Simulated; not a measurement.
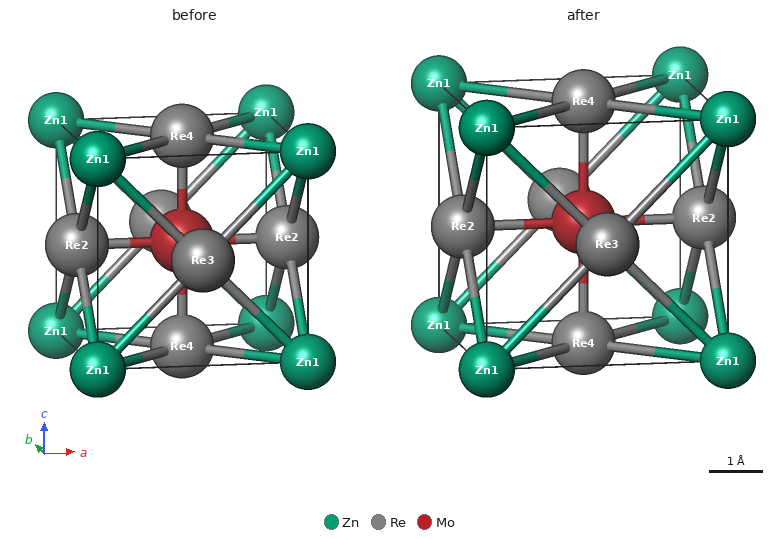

The structure of solid ZnRe₃Mo (built on the cubic perovskite type) (coarse preliminary run) before (left) and after (right) a relaxation, at one scale.

Style: ball-and-stick. Shown: the cell of the calculation, slightly off an axis.

Case: cubic perovskite type (Pm-3m, No. 221).

These are results of DFT PBE, scalar-relativistic, plane waves, PAW, not measurements.

The input:
```yaml
crystal:
  lattice:
    - [4.084255779, 0.0, 0.0]
    - [0.0, 4.084255779, 0.0]
    - [0.0, 0.0, 4.084255779]
  atoms:
    - { symbol: Zn, position: [0.0, 0.0, 0.0] }
    - { symbol: Re, position: [0.0, 0.5, 0.5] }
    - { symbol: Re, position: [0.5, 0.0, 0.5] }
    - { symbol: Re, position: [0.5, 0.5, 0.0] }
    - { symbol: Mo, position: [0.5, 0.5, 0.5] }
basis:
  ecutwfc: 420
kpoints:
  mp_grid: { grid: [4, 4, 4] }
hamiltonian:
  xc: pbe
scf:
  occupations: { method: gaussian, width: 0.1 }
  lower_state_search: "off"
output:
  forces: true
  stress: true
  eigenvalues: true
relax:
  adjacent_minimum: "off"
  f_tol: 0.04
  max_steps: 70
  cell: { stress_tol: 0.4 }
```

Command:
```bash
dft run input.yaml --threads 1 --pin off --max-ram 2560MiB --backend cpu --events-out ev --progress --plain --runs-dir out
```

**Summarise the run.**

The energy falls by 2124 meV per atom in 6 accepted moves (8 points after the start). All forces vanish by symmetry, so only the cell relaxes. The pressure goes from 135.40 to 0.02 GPa. At 2 points the geometry stayed and the basis and grid were re-selected for the new cell (energy shift of 29.8 meV per atom at most each time). No atom moves by more than 0.005 Å relative to the cell. Cell: a = b = c 4.084 → 4.687 Å (+14.8 %). Volume +51.2 %. Near-neighbour distances that change, for instance: Zn1–Re2 2.888 → 3.315 Å, Re2–Re3 2.888 → 3.315 Å, Re2–Mo5 2.042 → 2.344 Å. The space group stays Pm-3m (No. 221).

Limits of the set-up: the k-point mesh is coarse for a cell with partly filled bands.

Timing: the PBE cell relaxation behind this (5 atoms in its input) took 19 s (wall time) on one thread of Arm Neoverse V2, with a peak memory of 0.4 GiB. The host was shared, so the time is rough. The program was a development build.
